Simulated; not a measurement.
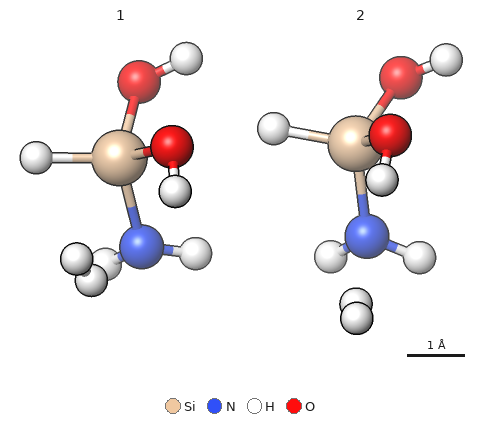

Two geometries of SiNH₇O₂, drawn at one scale. One is the start of a relaxation, the other its converged end. Style: ball-and-stick. Shown from a free direction.

Level of theory: RKS PBE/def2-SVP. Settings: no spin polarisation; force threshold 0.03 eV/Å; at most 50 steps.

> Which geometry has the lower energy?

Structure 2 is the relaxed one. The run was meant to prepare an end point of a later path (reaction) calculation, from a guessed geometry; whether the relaxed structure still is that end point isn't judged here. Over 16 accepted moves (17 points after the start) the energy falls by 28.3 kJ/mol. Largest force component: 1.6 eV/Å at the start, 0.016 eV/Å at the end. The line search rejected the trial step at point 5 of the run, counted from 0. The largest move after the best rigid fit is that of an H atom, 1.36 Å. Largest moves by element: H 1.36 Å, O 0.44 Å, Si 0.34 Å, N 0.32 Å. Near-neighbour distances that change, for instance: H–H 0.724 → 0.774 Å, N–Si 1.791 → 1.742 Å. Among the angles between lasting bonds that change: Si–N–H 116.5° → 120.1°, Si–N–H 114.7° → 117.8°.

Timing: the PBE/def2-SVP relaxation behind this (11 atoms in its input) took 30 s of wall time on 2 threads of Arm Neoverse V1, with a peak memory of 0.12 GiB. Command: `dft run input.yaml --threads 2 --pin off --max-ram 3072MiB --backend cpu --events-out ev --progress --plain --runs-dir out`. The host was shared, and the program was a development build.
